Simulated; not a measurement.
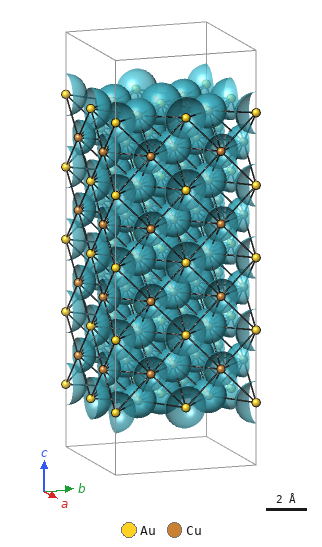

*Cu13Au5 (slab). Isosurface of the valence pseudo-density at 0.6 e/Å³ (cyan), seen slightly off an axis. Sticks mark near contacts.*

Computed without spin polarisation.

All numbers below come from an electronic-structure code, DFT r2SCAN, scalar-relativistic, plane waves, PAW.

Core electrons are frozen (PAW), and the valence fields are smoothed inside the atomic spheres.

Input

```
crystal:
  lattice:
    - [3.748, 0.0, 0.0]
    - [0.0, 3.748, 0.0]
    - [0.0, 0.0, 29.992]
  atoms:
    - { symbol: Au, position: [0.0, 0.0, 0.2500666844] }
    - { symbol: Cu, position: [0.5, 0.5, 0.2500666844] }
    - { symbol: Cu, position: [0.5, 0.0, 0.3125500133] }
    - { symbol: Cu, position: [0.0, 0.5, 0.3125500133] }
    - { symbol: Au, position: [0.0, 0.0, 0.3750333422] }
    - { symbol: Cu, position: [0.5, 0.5, 0.3750333422] }
    - { symbol: Cu, position: [0.5, 0.0, 0.4375166711] }
    - { symbol: Cu, position: [0.0, 0.5, 0.4375166711] }
    - { symbol: Au, position: [0.0, 0.0, 0.5] }
    - { symbol: Cu, position: [0.5, 0.5, 0.5] }
    - { symbol: Cu, position: [0.5, 0.0, 0.5624833289] }
    - { symbol: Cu, position: [0.0, 0.5, 0.5624833289] }
    - { symbol: Au, position: [0.0, 0.0, 0.6249666578] }
    - { symbol: Cu, position: [0.5, 0.5, 0.6249666578] }
    - { symbol: Cu, position: [0.5, 0.0, 0.6874499867] }
    - { symbol: Cu, position: [0.0, 0.5, 0.6874499867] }
    - { symbol: Au, position: [0.0, 0.0, 0.7499333156] }
    - { symbol: Cu, position: [0.5, 0.5, 0.7499333156] }
scf:
  occupations: { method: gaussian, width: 0.1 }
output:
  forces: true
  stress: false
  efg: {}
  write_density: true
  write_potential: true
  elf: true
  volumetric_format: npy
hamiltonian:
  xc: r2scan
efield:
  axis: 3
  dipole_correction: true
kpoints:
  mp_grid: { grid: [12, 12, 1] }
relax:
  f_tol: 0.01
```

Run with:

```sh
dft run input.yaml --threads 8 --pin off --max-ram 20480MiB --backend cpu --events-out ev --progress --plain --runs-dir out
```

The fields are those of the relaxed geometry.

What does this surface tell about the bonding?

Answer. At this value the density breaks into separate islands; it holds about 85 % of the electrons treated as valence (semicore included). It bridges none of the near contacts. It is pinched off along the shortest Cu–Cu (2.55 Å), Cu–Au (2.63 Å) and Cu–Cu (2.63 Å) contacts. On the grid the lowest density along these lines, outside the cores, is 0.26 e/Å³ (Cu–Cu, 2.55 Å), 0.31 e/Å³ (Cu–Au, 2.63 Å) and 0.23 e/Å³ (Cu–Cu, 2.63 Å).

Does the calculation make it a metal, or give it a gap?

Answer. It is metallic or semimetallic at this level of theory: no gap opens.

The r2SCAN relaxation behind this (18 atoms in its input) needed 7.7 min of wall time on 8 threads of Arm Neoverse V2, with a peak memory of 7.6 GiB. The host was shared, so the time is rough. The program was a development build.
